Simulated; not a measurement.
## C2H8BClO: geometry relaxation

C2H8BClO, computed with RKS LDA/def2-SVP.

The input holds or restrains some coordinates. It belongs to a series of runs on one base structure; here: pulled along the bonds that form and break, towards end B. Figures and captions count atoms from 1; the log counts them from 0 in places.

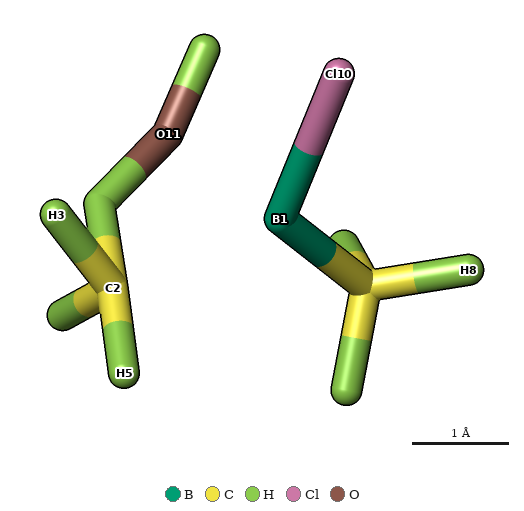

Fig. 1: The structure as given in the input (stick view, seen at a tilt; atoms are numbered from 1 in the order of the input).

### The input
```yaml
crystal:
  periodic: [false, false, false]
  atoms:
    - { symbol: B, position_ang: [0.0, 0.0, 0.0] }
    - { symbol: C, position_ang: [0.0, 0.0, 1.95] }
    - { symbol: H, position_ang: [-0.9996, -0.3092, 2.3205] }
    - { symbol: H, position_ang: [0.7676, -0.7111, 2.3205] }
    - { symbol: H, position_ang: [0.232, 1.0203, 2.3205] }
    - { symbol: C, position_ang: [1.3856, 0.0, -0.8] }
    - { symbol: H, position_ang: [1.7152, -1.0462, -0.9702] }
    - { symbol: H, position_ang: [1.2491, 0.508, -1.7774] }
    - { symbol: H, position_ang: [2.1552, 0.5381, -0.2082] }
    - { symbol: Cl, position_ang: [-1.6108, 0.0, -0.93] }
    - { symbol: O, position_ang: [-0.219, -1.6079, 0.5392] }
    - { symbol: H, position_ang: [-0.6224, -2.1606, -0.2037] }
    - { symbol: H, position_ang: [-0.1495, -1.0979, 1.5797] }
basis:
  gaussian: { orbitals: def2-SVP }
hamiltonian:
  xc: lda
relax:
  f_tol: 0.15
  max_steps: 25
  restrain:
    - { distance: [0, 10], at: 1.41, k: 30.0 }
    - { distance: [12, 1], at: 1.11, k: 30.0 }
    - { distance: [0, 1], at: 2.8, k: 30.0 }
    - { distance: [12, 10], at: 2.21, k: 30.0 }
```

Launched with:
```bash
dft run input.yaml --threads 4 --pin off --max-ram 5120MiB --backend cpu --events-out ev --progress --plain --runs-dir out
```

### Log
```
The last accepted step is kept in [file] (removed where the run ends without a failure and the disk answers)
Engine: dft, aarch64-unknown-linux-gnu
Functional definition: SPW92
  exchange = slater_x
  correlation = pw_c
1272 factors; their error is unknown
mean field evaluation 1: about -17341.3538 eV, gradient 8.4e1 eV
mean field evaluation 2: about -17305.2918 eV, gradient 1.5e2 eV
mean field evaluation 4: about -17357.0799 eV, gradient 1.1e1 eV
mean field evaluation 8: about -17357.3244 eV, gradient 3.1e-1 eV
mean field evaluation 16: about -17357.2775 eV, gradient 2.3e-4 eV
mean field -17357.27749696 eV, -637.8681828280 hartree, gradient 1.6e-5 eV, S^2 0.000000; 0 other end points of the search recorded, 0 dependent functions left out
the calculation of the forces begins
reference -17357.27752857 eV, -637.8681839897 hartree; 25, 25 occupied and 89, 89 virtual orbitals, 1272 factors
relax step   1: F+E_penalty+E_count = -17357.27749696 eV  Δ(F+E_penalty+E_count) = +0.000e0 eV  max|allowed force component| = 5.427e0 eV/Å  E_restraint = 28.74904057 eV  max|allowed force component, restraints' pulls added| = 3.392e1 eV/Å  Δτ_max = 0.0000 Å  (29 SCF iters, accepted)
  distance B 0 - O 10 = 1.7100 Å
  distance H 12 - C 1 = 1.1683 Å
  distance B 0 - C 1 = 1.9500 Å
  distance H 12 - O 10 = 1.1608 Å
these checks for a lower state are left out or cut short: starts, cluster_reference, orbital_swaps, neighbouring_geometries, increment
1272 factors; their error is unknown
mean field -17357.02239019 eV, -637.8588078273 hartree, gradient 8.9e-6 eV, S^2 0.000000; 0 other end points of the search recorded, 0 dependent functions left out
[... from here on the field's lines of each further geometry are left out, up to the last ...]
relax step   2: F+E_penalty+E_count = -17357.02239019 eV  Δ(F+E_penalty+E_count) = +2.551e-1 eV  max|allowed force component| = 3.990e0 eV/Å  E_restraint = 12.77454248 eV  max|allowed force component, restraints' pulls added| = 2.057e1 eV/Å  Δτ_max = 0.1947 Å  (35 SCF iters, accepted)
relax step   3: F+E_penalty+E_count = -17356.74543334 eV  Δ(F+E_penalty+E_count) = +2.770e-1 eV  max|allowed force component| = 3.972e0 eV/Å  E_restraint = 2.92501177 eV  max|allowed force component, restraints' pulls added| = 9.347e0 eV/Å  Δτ_max = 0.1949 Å  (35 SCF iters, accepted)
relax step   4: F+E_penalty+E_count = -17357.48260355 eV  Δ(F+E_penalty+E_count) = -7.372e-1 eV  max|allowed force component| = 4.396e0 eV/Å  E_restraint = 0.30906122 eV  max|allowed force component, restraints' pulls added| = 3.154e0 eV/Å  Δτ_max = 0.1946 Å  (35 SCF iters, accepted)
relax step   5: F+E_penalty+E_count = -17359.13120944 eV  Δ(F+E_penalty+E_count) = -1.649e0 eV  max|allowed force component| = 3.363e0 eV/Å  E_restraint = 0.04657972 eV  max|allowed force component, restraints' pulls added| = 2.699e0 eV/Å  Δτ_max = 0.1947 Å  (34 SCF iters, accepted)
relax step   6: F+E_penalty+E_count = -17360.53286913 eV  Δ(F+E_penalty+E_count) = -1.402e0 eV  max|allowed force component| = 2.328e0 eV/Å  E_restraint = 0.03707989 eV  max|allowed force component, restraints' pulls added| = 2.759e0 eV/Å  Δτ_max = 0.1949 Å  (35 SCF iters, accepted)
relax step   7: F+E_penalty+E_count = -17361.23516449 eV  Δ(F+E_penalty+E_count) = -7.023e-1 eV  max|allowed force component| = 1.579e0 eV/Å  E_restraint = 0.05101822 eV  max|allowed force component, restraints' pulls added| = 1.622e0 eV/Å  Δτ_max = 0.1979 Å  (33 SCF iters, accepted)
relax step   8: F+E_penalty+E_count = -17361.42082175 eV  Δ(F+E_penalty+E_count) = -1.857e-1 eV  max|allowed force component| = 9.347e-1 eV/Å  E_restraint = 0.03151134 eV  max|allowed force component, restraints' pulls added| = 7.186e-1 eV/Å  Δτ_max = 0.1998 Å  (28 SCF iters, accepted)
relax step   9: F+E_penalty+E_count = -17361.48677393 eV  Δ(F+E_penalty+E_count) = -6.595e-2 eV  max|allowed force component| = 1.233e0 eV/Å  E_restraint = 0.01598037 eV  max|allowed force component, restraints' pulls added| = 4.723e-1 eV/Å  Δτ_max = 0.1920 Å  (27 SCF iters, accepted)
relax step  10: F+E_penalty+E_count = -17361.49992306 eV  Δ(F+E_penalty+E_count) = -1.315e-2 eV  max|allowed force component| = 1.146e0 eV/Å  E_restraint = 0.01669948 eV  max|allowed force component, restraints' pulls added| = 4.317e-1 eV/Å  Δτ_max = 0.1547 Å  (28 SCF iters, accepted)
relax step  11: F+E_penalty+E_count = -17361.52698656 eV  Δ(F+E_penalty+E_count) = -2.706e-2 eV  max|allowed force component| = 1.038e0 eV/Å  E_restraint = 0.01770407 eV  max|allowed force component, restraints' pulls added| = 2.460e-1 eV/Å  Δτ_max = 0.1329 Å  (28 SCF iters, accepted)
the calculation of the forces begins
reference -17361.53667276 eV, -638.0247046517 hartree; 25, 25 occupied and 89, 89 virtual orbitals, 1272 factors
relax step  12: F+E_penalty+E_count = -17361.53664005 eV  Δ(F+E_penalty+E_count) = -9.653e-3 eV  max|allowed force component| = 1.019e0 eV/Å  E_restraint = 0.01899728 eV  max|allowed force component, restraints' pulls added| = 1.037e-1 eV/Å  Δτ_max = 0.0716 Å  (27 SCF iters, accepted)
```

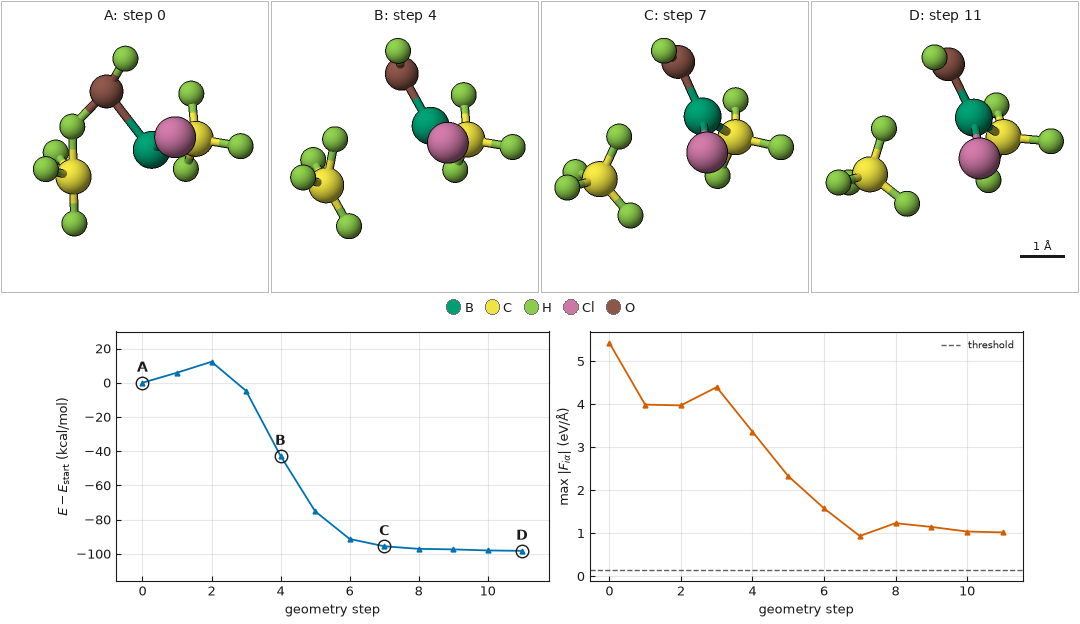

Fig. 2: Frames of the restrained relaxation (ball-and-stick view, seen at a tilt) above the curves, on which the letters mark them (the first geometry is step 0 here and step 1 in the log).

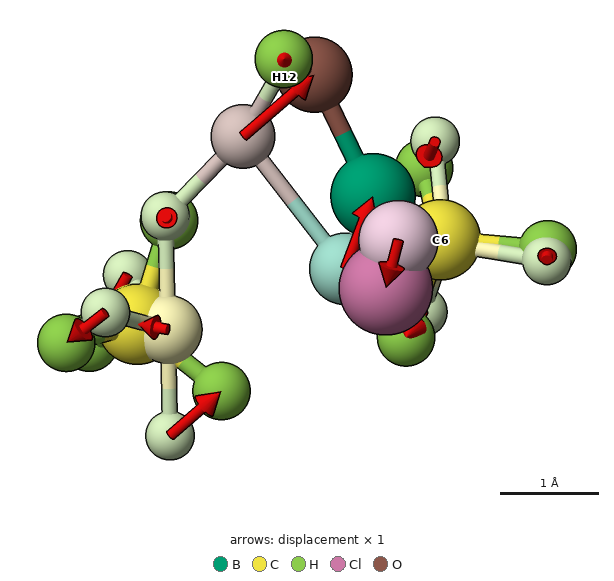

Fig. 3: Start (faint) and end (solid) with the displacements as red arrows, at true length (ball-and-stick view, seen at a tilt). The two geometries are laid on each other by the best rigid fit. The largest move after the best rigid fit is that of O11, 0.98 Å. By element the largest moves are O 0.98 Å, H 0.84 Å, B 0.81 Å, Cl 0.53 Å, C 0.35 Å. Distances before and after: O11–H13 1.161 → 2.210 Å, B1–O11 1.710 → 1.377 Å, B1–Cl10 1.860 → 1.782 Å, C2–H13 1.168 → 1.109 Å. Bonds break: O11–H13 (1.16 → 2.21 Å). Among the angles that change: H5–C2–H13 175.1° → 111.0°, H4–C2–H13 65.9° → 109.1°, H3–C2–H13 74.3° → 109.0°. Over 11 geometry steps the energy falls by 98.2 kcal/mol. Largest force component: 5.4 eV/Å at the start, 1 eV/Å at the end. (Atoms are counted from 1 in the order of the input.)

```
  distance B 0 - O 10 = 1.3769 Å
  distance H 12 - C 1 = 1.1088 Å
  distance B 0 - C 1 = 2.8131 Å
  distance H 12 - O 10 = 2.2098 Å
1272 factors; their error is unknown
mean field -17361.53664005 eV, -638.0247034498 hartree, gradient 1.2e-5 eV, S^2 0.000000; 1 other end points of the search recorded, 0 dependent functions left out
the calculation of the forces begins
reference -17361.53667276 eV, -638.0247046517 hartree; 25, 25 occupied and 89, 89 virtual orbitals, 1272 factors
Total energy: -17361.53667276 eV, -638.0247046517 hartree
Atom 0 at    -0.042891    -0.608528    -0.526023 Å, force    -0.203471    -1.018823    -0.329422 eV/Å
Atom 1 at     0.064071    -0.178601     2.252007 Å, force     0.007365    -0.017482     0.437062 eV/Å
Atom 2 at    -0.886142    -0.194688     2.825825 Å, force     0.046970     0.001873    -0.042121 eV/Å
Atom 3 at     0.918586    -0.206720     2.959217 Å, force    -0.025324     0.004318    -0.040126 eV/Å
Atom 4 at     0.103125     0.750886     1.656160 Å, force    -0.011932     0.027644    -0.009454 eV/Å
Atom 5 at     1.373430    -0.023288    -0.758618 Å, force    -0.017278    -0.014506     0.021343 eV/Å
Atom 6 at     2.150267    -0.810510    -0.684345 Å, force     0.022116    -0.012600     0.011289 eV/Å
Atom 7 at     1.427949     0.430715    -1.773057 Å, force    -0.012430    -0.010804     0.000619 eV/Å
Atom 8 at     1.615116     0.788707    -0.041514 Å, force    -0.012769     0.022158    -0.003624 eV/Å
Atom 9 at    -1.508153     0.399284    -0.632905 Å, force     0.051596     0.030795    -0.003517 eV/Å
Atom 10 at    -0.230260    -1.966436    -0.395786 Å, force     0.044576     0.951643    -0.177423 eV/Å
Atom 11 at    -1.186476    -2.174909    -0.337174 Å, force     0.092356    -0.023205     0.016053 eV/Å
Atom 12 at     0.104777    -1.072412     1.597114 Å, force     0.018223     0.058991     0.119320 eV/Å
Dipole moment:    -0.043310    -0.076096     0.051272 e Å
```

### Trajectory as extended XYZ (Å, eV, eV/Å), 8 of the 12 frames kept, from step=1 to step=12
```
13
Properties=species:S:1:pos:R:3:forces:R:3 step=1 energy=-17357.27750
B     0.0000    0.0000    0.0000   -0.5250  -4.1438   2.2073
C     0.0000    0.0000    1.9500    0.1763   5.4271  -0.1468
H    -0.9996   -0.3092    2.3205   -0.2815   0.5564   0.3427
H     0.7676   -0.7111    2.3205    0.7273   0.3885   0.4889
H     0.2320    1.0203    2.3205    0.0657  -0.3097   0.2947
C     1.3856    0.0000   -0.8000   -0.8428   1.0393   0.4556
H     1.7152   -1.0462   -0.9702   -0.0807   0.0485   0.0781
H     1.2491    0.5080   -1.7774    0.2199   0.0386  -0.0311
H     2.1552    0.5381   -0.2082    0.2287  -0.0360  -0.1720
Cl   -1.6108    0.0000   -0.9300    0.5481   1.1973   0.3148
O    -0.2190   -1.6079    0.5392    0.5682  -1.2197  -2.8691
H    -0.6224   -2.1606   -0.2037    0.1727   0.4378   1.3930
H    -0.1495   -1.0979    1.5797   -0.9769  -3.4243  -2.3562
13
Properties=species:S:1:pos:R:3:forces:R:3 step=3 energy=-17356.74543
B    -0.0328   -0.2684   -0.2796   -0.6907  -3.1358   1.2206
C    -0.0019    0.0519    2.2758   -0.3069  -0.9753  -0.0449
H    -1.0417   -0.2878    2.3852   -0.8717   0.5738   1.7663
H     0.8137   -0.7015    2.3919    0.9965   0.3834   2.0181
H     0.2481    1.0808    2.3562    0.3510   1.1207  -0.5998
C     1.3908    0.0154   -0.8216   -0.1080   0.4405  -0.0033
H     1.7222   -1.0373   -0.9750    0.2644   0.2774  -0.1258
H     1.2637    0.5179   -1.7918    0.3252   0.2663  -0.3474
H     2.1510    0.5402   -0.2074   -0.1681   0.0738   0.0091
Cl   -1.6396    0.0540   -0.9609   -0.1788   1.3475  -0.3631
O    -0.1493   -1.6357    0.1870    1.9611   1.0404   1.6021
H    -0.6773   -2.2265   -0.3124   -1.4583  -0.9804  -1.1596
H    -0.1435   -0.9696    1.8935   -0.1156  -0.4321  -3.9723
13
Properties=species:S:1:pos:R:3:forces:R:3 step=4 energy=-17357.48260
B    -0.0445   -0.3808   -0.3564   -0.0809  -1.4659   0.1272
C    -0.0024    0.0599    2.3775   -0.1886  -1.0589   0.7655
H    -1.0664   -0.2651    2.4829   -0.2710   0.8495   2.1690
H     0.8377   -0.6883    2.4956    0.4846   0.7942   2.3407
H     0.2570    1.1165    2.3111    0.0091  -0.0073  -1.1362
C     1.3871    0.0277   -0.8269   -0.2560   0.0603  -0.0410
H     1.7398   -1.0194   -0.9847    0.4266   0.3855  -0.2081
H     1.2756    0.5321   -1.8035    0.2463   0.2143  -0.1577
H     2.1387    0.5472   -0.2027   -0.2302   0.1806   0.1287
Cl   -1.6410    0.1061   -0.9660    0.0154   0.8055  -0.0399
O    -0.0652   -1.7063    0.0264    0.4621  -0.6681   0.3451
H    -0.7509   -2.2706   -0.3587   -0.5872   0.1196   0.1032
H    -0.1620   -0.9253    1.9463   -0.0301  -0.2095  -4.3965
13
Properties=species:S:1:pos:R:3:forces:R:3 step=6 energy=-17360.53287
B    -0.0296   -0.5227   -0.4093    0.2795  -1.3431  -0.9627
C    -0.0119    0.0122    2.3841   -0.5362  -2.3279   0.6445
H    -1.0412   -0.1741    2.8326    1.0054   0.7063   0.6347
H     0.8318   -0.5945    2.8490   -0.6281   1.0359   0.6383
H     0.2371    1.0724    2.1858   -0.1164  -0.3556  -0.5122
C     1.3774    0.0272   -0.8292   -0.0626  -0.2151   0.0959
H     1.8288   -0.9713   -1.0242    0.4619   0.2582  -0.1635
H     1.2929    0.5598   -1.8006    0.0115   0.1049   0.0882
H     2.0825    0.5763   -0.1715   -0.3455   0.1144   0.1482
Cl   -1.6048    0.1709   -0.9103    0.3083   0.0623   0.4518
O     0.0129   -1.9066   -0.2489   -1.3981   0.5472  -0.0069
H    -0.8952   -2.3062   -0.3611    0.7478   0.3690   0.2972
H    -0.1773   -0.8100    1.6445    0.2726   1.0434  -1.3536
13
Properties=species:S:1:pos:R:3:forces:R:3 step=7 energy=-17361.23516
B    -0.0011   -0.6258   -0.4719   -0.0254  -0.7181  -0.6554
C    -0.0257   -0.0402    2.3181   -0.1859  -0.9557   1.4162
H    -0.9763   -0.1015    2.9376    0.6420   0.2963  -0.4446
H     0.7974   -0.4973    2.9544   -0.4483   0.5550  -0.4108
H     0.2101    1.0052    2.0304   -0.0811  -0.2648  -0.1801
C     1.3926    0.0012   -0.8161    0.0581  -0.4950  -0.1391
H     1.9727   -0.9264   -1.0655    0.1850   0.4342   0.0482
H     1.3031    0.6017   -1.7509   -0.0037   0.0097   0.1303
H     1.9874    0.6000   -0.0850   -0.4086  -0.1469   0.0102
Cl   -1.5705    0.2277   -0.7238    0.4652  -0.2380   0.2035
O    -0.0274   -2.0058   -0.3506   -1.5794   0.7694   0.0115
H    -0.9855   -2.3254   -0.3356    1.2574   0.3687   0.0567
H    -0.1735   -0.7799    1.4997    0.1248   0.3853  -0.0468
13
Properties=species:S:1:pos:R:3:forces:R:3 step=9 energy=-17361.48677
B    -0.0370   -0.6352   -0.5031   -0.0480  -1.2331  -0.7234
C     0.0430   -0.1240    2.2635    0.2405  -0.0094   0.7135
H    -0.9036   -0.0573    2.8470    0.1015   0.0046  -0.1731
H     0.8753   -0.3577    2.9862   -0.3336   0.1760  -0.4284
H     0.2283    0.8500    1.7538   -0.0356  -0.2876   0.1114
C     1.3690   -0.0294   -0.7757    0.2009   0.0006   0.2799
H     2.1523   -0.8289   -0.8323   -0.2512   0.2665   0.0689
H     1.3538    0.5233   -1.7423    0.0018  -0.0146   0.0557
H     1.6597    0.7130    0.0122   -0.0439  -0.1893  -0.2487
Cl   -1.5234    0.3358   -0.6486    0.0850  -0.0188   0.1210
O    -0.1697   -2.0092   -0.4162    0.0279   1.1207   0.0255
H    -1.1072   -2.2801   -0.3440    0.0026   0.0275   0.0012
H    -0.0372   -0.9667    1.5403    0.0522   0.1569   0.1965
13
Properties=species:S:1:pos:R:3:forces:R:3 step=10 energy=-17361.49992
B    -0.0402   -0.6376   -0.5454   -0.1659  -1.0485   0.0671
C     0.0482   -0.1463    2.2229    0.3286  -0.0367   0.5039
H    -0.9099   -0.0946    2.7842    0.0826  -0.0056  -0.0629
H     0.8968   -0.2506    2.9525   -0.3458   0.0817  -0.3109
H     0.1651    0.7889    1.6265   -0.0232  -0.2991   0.2027
C     1.3741   -0.0304   -0.7566   -0.0090  -0.0657  -0.1006
H     2.1624   -0.8160   -0.7685   -0.1002   0.0819  -0.0089
H     1.3999    0.5212   -1.7233    0.0443  -0.0143   0.0146
H     1.6248    0.7134    0.0331   -0.0560  -0.0575  -0.0798
Cl   -1.5024    0.3892   -0.5161    0.1089  -0.1362  -0.2059
O    -0.2040   -2.0044   -0.4242    0.0551   1.1457  -0.2605
H    -1.1454   -2.2488   -0.3099    0.0420   0.0385  -0.0239
H     0.0340   -1.0505    1.5656    0.0386   0.3157   0.2651
13
Properties=species:S:1:pos:R:3:forces:R:3 step=12 energy=-17361.53664
B    -0.0429   -0.6085   -0.5260   -0.2035  -1.0188  -0.3294
C     0.0641   -0.1786    2.2520    0.0074  -0.0175   0.4371
H    -0.8861   -0.1947    2.8258    0.0470   0.0019  -0.0421
H     0.9186   -0.2067    2.9592   -0.0253   0.0043  -0.0401
H     0.1031    0.7509    1.6562   -0.0119   0.0276  -0.0095
C     1.3734   -0.0233   -0.7586   -0.0173  -0.0145   0.0213
H     2.1503   -0.8105   -0.6843    0.0221  -0.0126   0.0113
H     1.4279    0.4307   -1.7731   -0.0124  -0.0108   0.0006
H     1.6151    0.7887   -0.0415   -0.0128   0.0222  -0.0036
Cl   -1.5082    0.3993   -0.6329    0.0516   0.0308  -0.0035
O    -0.2303   -1.9664   -0.3958    0.0446   0.9516  -0.1774
H    -1.1865   -2.1749   -0.3372    0.0924  -0.0232   0.0161
H     0.1048   -1.0724    1.5971    0.0182   0.0590   0.1193
```

### Results in brief

- outcome: converged under the restraints of the input
- total energy: −17361.5367 eV
- mean-field energy: −17361.5367 eV
- largest force (length of the vector) at the end, held atoms and coordinates included: 1.090 eV/Å
- hardware: 4 threads of Arm Neoverse V1, 24 GiB of memory available, shared host
- wall time: 12 s (CPU time 43 s)
- peak memory: 0.15 GiB
